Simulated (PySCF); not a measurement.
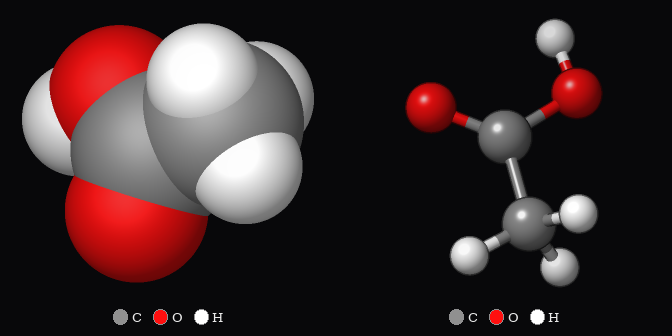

Both panels show the same species.

The computed structure is the end point of a PBE0-D3(BJ)/def2-SVP optimisation. No frequency run is at hand to confirm it as a minimum.

Description:

Formula C₂H₄O₂. Its SMILES string is `CC(=O)O`. It has no ring. Among its groups: carboxylic acid. Coordination: 1 C tetrahedral; 1 C trigonal planar; 1 O bent.

More results for the same structure follow; atom numbers are the same in all pictures, views and colours differ.

### Shape

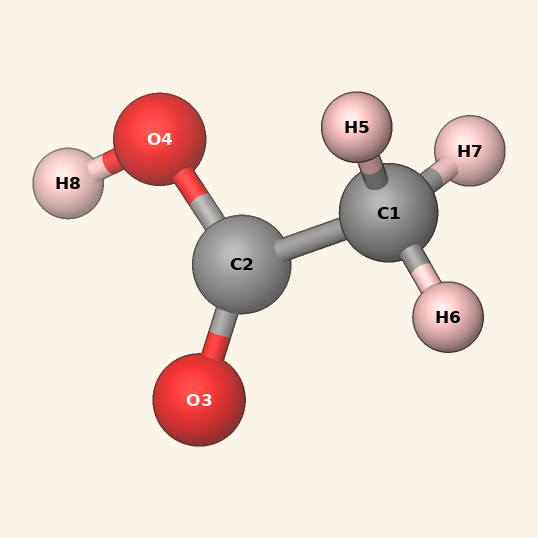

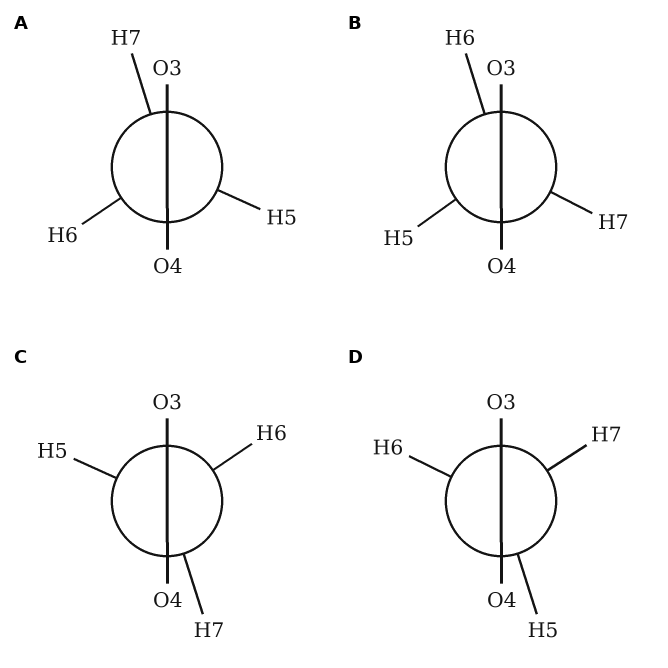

Distant atoms are faded towards the background colour. Bonds that would overlap in a projection are set slightly apart. No frequency run is at hand to confirm it as a minimum.

**Which Newman projection shows the view along C2–C1, with C2 in front?**

B. The torsion angle O4–C2–C1–H5 is 55°, synclinal (gauche).

### Electronic properties

No frequency run is at hand to confirm it as a minimum. Method: ωB97X-D/def2-SVPD in acetone (IEF-PCM) (PySCF 2.14.0). Excitations: vertical, linear response.

What does the calculation give?

- dipole moment: 2.33 D
- HOMO energy (Kohn–Sham orbital): −10.34 eV
- LUMO energy (Kohn–Sham orbital): 1.92 eV
- HOMO–LUMO gap: 12.26 eV
- mean static polarisability: 42.0 bohr³
- lowest vertical singlet excitation: 6.11 eV
- its oscillator strength: 0.001
- brightest of the 6 lowest singlets: 8.65 eV
- its oscillator strength: 0.22

### NMR shielding

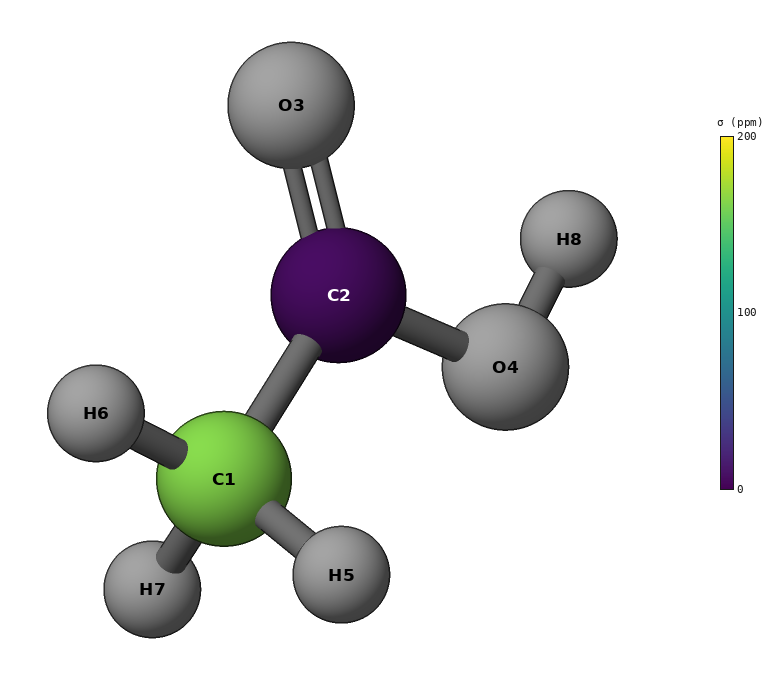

Atoms are coloured by their isotropic NMR shieldings (C only, the others grey). No frequency run is at hand to confirm it as a minimum. Method: GIAO ωB97X-D/pcSseg-1 NMR shielding, non-relativistic, IEF-PCM chloroform (PySCF 2.14.0).

Give the isotropic NMR shieldings of the C atoms atom by atom.

| atom | σ (ppm) |
| --- | --- |
| C1 | 163.1 |
| C2 | 6.6 |

### Bond orders

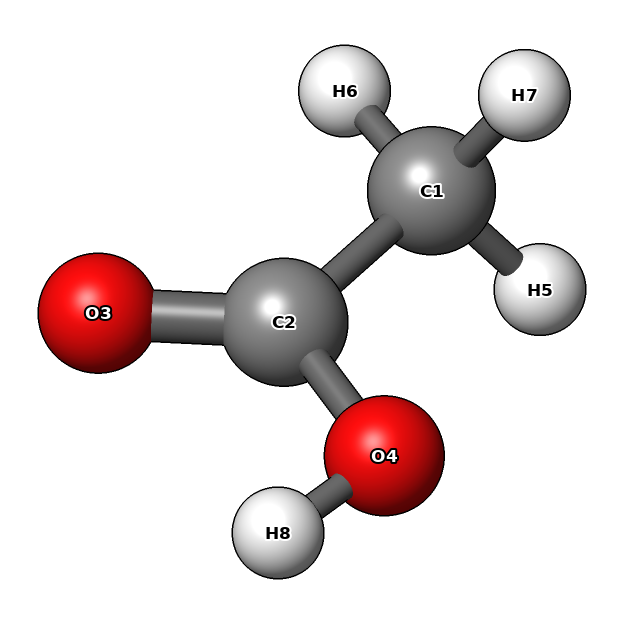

The thickness of each stick grows with its Mayer bond order. No frequency run is at hand to confirm it as a minimum. Level of theory: PBE0/pcSseg-1 in acetone (IEF-PCM) (PySCF 2.14.0).

**Which bond has the highest Mayer bond order?**

C2–O3, 1.95, at a length of 1.202 Å.

List the Mayer bond orders of C1–C2, C1–H5, C1–H6, C1–H7, C2–O3, C2–O4, O4–H8. Atoms whose distances differ by more than 0.02 Å in this geometry are listed apart.

```
 bond  Mayer order  length (Å)
C1–C2         1.00       1.499
C1–H5         0.94       1.099
C1–H6         0.96       1.095
C1–H7         0.94       1.100
C2–O3         1.95       1.202
C2–O4         1.16       1.343
O4–H8         0.92       0.970
```

Wall-clock times with 8 atoms in the input: wB97X-D/pcSseg-1 NMR shielding, 5.6 s; PBE0/pcSseg-1 NMR shielding, 7.6 s; TDDFT wB97X-D/def2-SVPD, 7.7 s; PBE0-D3(BJ)/def2-SVP geometry optimisation, 16 s. They ran on one thread (processor not recorded). The times give a sense of scale, and aren't a controlled comparison.
